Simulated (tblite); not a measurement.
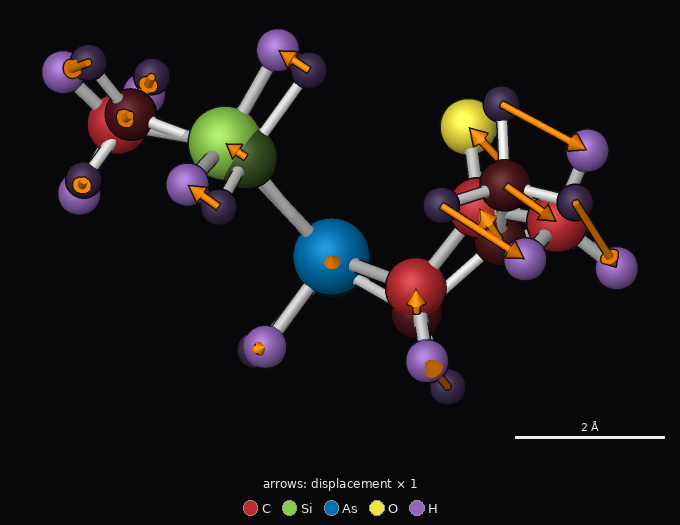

This is a relaxation of C4H10AsOSi (multiplicity 2). The starting structure is drawn faded, the final one solid; orange arrows show the displacements, at their true length. The two geometries are superimposed by the best rigid fit.

A ball-and-stick model, seen at a tilt.

Computed with tblite, GFN2-xTB geometry optimisation, gas phase. 

Question: Atoms of which element are displaced furthest, and by how much?

Answer: Oxygen: up to 1.93 Å, against 1.40 Å for hydrogen.

Question: What happened in the run?

Answer: The energy falls by 105.1 kJ/mol in 116 geometry steps. The atom that moves furthest after the best rigid fit is the O atom (1.93 Å). By element the largest moves are O 1.93 Å, H 1.40 Å, C 0.85 Å, Si 0.34 Å, As 0.25 Å. Some distances before and after: As–O 3.274 → 2.801 Å, As–C 1.983 → 1.873 Å, C–C 1.511 → 1.414 Å, As–Si 2.312 → 2.366 Å. Bond angles that change, for instance: As–C–H 110.1° → 125.8°, C–C–H 110.2° → 121.1°, Si–As–C 92.4° → 98.8°. Among other motions, groups turn about C–C by about 45°. The run took 0.78 s on 1 thread of Arm Neoverse V2, on a shared host.
